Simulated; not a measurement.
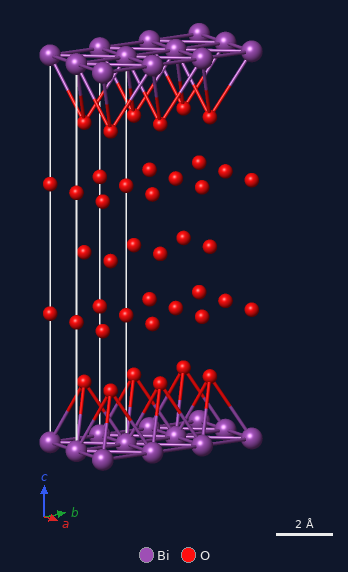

Starting structure of crystalline BiO5 (a generated structure, set up in P-6m2) (coarse preliminary run). Style: ball-and-stick. Shown: the cell of the calculation, repeated 2 × 3 × 1 with one cell outlined, slightly off an axis.

These are results of DFT PBE, scalar-relativistic, plane waves, PAW, not measurements.

Input file:
```yaml
crystal:
  lattice:
    - [2.79694181, 0.0, 0.0]
    - [-1.3984709, 2.42222266, 0.0]
    - [0.0, 0.0, 14.13375986]
  atoms:
    - { symbol: Bi, position: [0.0, 0.0, 0.0] }
    - { symbol: O, position: [0.66666667, 0.33333333, 0.834952] }
    - { symbol: O, position: [0.0, 0.0, 0.66732103] }
    - { symbol: O, position: [0.66666667, 0.33333333, 0.5] }
    - { symbol: O, position: [0.0, 0.0, 0.33267897] }
    - { symbol: O, position: [0.66666667, 0.33333333, 0.165048] }
basis:
  ecutwfc: 420
kpoints:
  mp_grid: { grid: [6, 6, 2] }
hamiltonian:
  xc: pbe
scf:
  occupations: { method: gaussian, width: 0.1 }
  lower_state_search: "off"
output:
  forces: true
  stress: true
  eigenvalues: true
relax:
  adjacent_minimum: "off"
  f_tol: 0.04
  max_steps: 70
  cell: { stress_tol: 0.4 }
```

Launched with:
```bash
dft run input.yaml --threads 1 --pin off --max-ram 2560MiB --backend cpu --events-out ev --progress --plain --runs-dir out
```

Predict the outcome.

The energy falls by 13.081 eV per cell of the calculation in 19 accepted moves (21 points after the start). Largest force component: 1.6 eV/Å at the start, 0.027 eV/Å at the end. Pressure: −1.67 GPa at the start and 0.25 GPa at the end. At 2 points the geometry stayed and the basis and grid were re-selected for the new cell (energy shift of 0.627 eV per cell of the calculation at most each time). The largest moves relative to the cell, 1.16 Å, are those of O3 and O5. O5 goes along +c. Bi stays in place. The drawn cell changes as follows: a = b 2.797 → 3.435 Å (+22.8 %), c 14.134 → 10.694 Å (−24.3 %); the volume changes by +14.1 %. Near-neighbour distances that change, for instance: O3–O5 4.730 → 1.261 Å, Bi1–Bi1 2.797 → 3.435 Å, Bi1–O2 2.837 → 2.349 Å. New near contacts form: O3–O5 (4.73 → 1.26 Å). The space group stays P-6m2 (No. 187).

Final geometry:

```
Bi O
1.0
     3.43501    0.00000    0.00000
    -1.71750    2.97480    0.00000
     0.00000    0.00000   10.69441
Bi O
1 5
Direct
  0.00000 0.00000 0.00000
  0.66667 0.33333 0.88229
  0.00000 0.00000 0.55897
  0.66667 0.33333 0.50000
  0.00000 0.00000 0.44103
  0.66667 0.33333 0.11771
```

After the run, drawn alike:

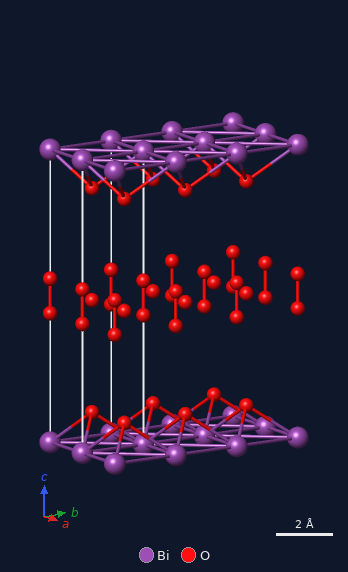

Limits of the set-up: the k-point mesh may be coarse for a cell with partly filled bands; an odd number of electrons was run without spin polarisation, which fails if the electron would localise; without a dispersion correction the spacing of layers or molecules that only dispersion holds together is unreliable.

Timing: the PBE cell relaxation behind this (6 atoms in its input) took 96 s of wall time on one thread of Arm Neoverse V2, with a peak memory of 0.33 GiB. The host was shared with other jobs. The program was a development build.
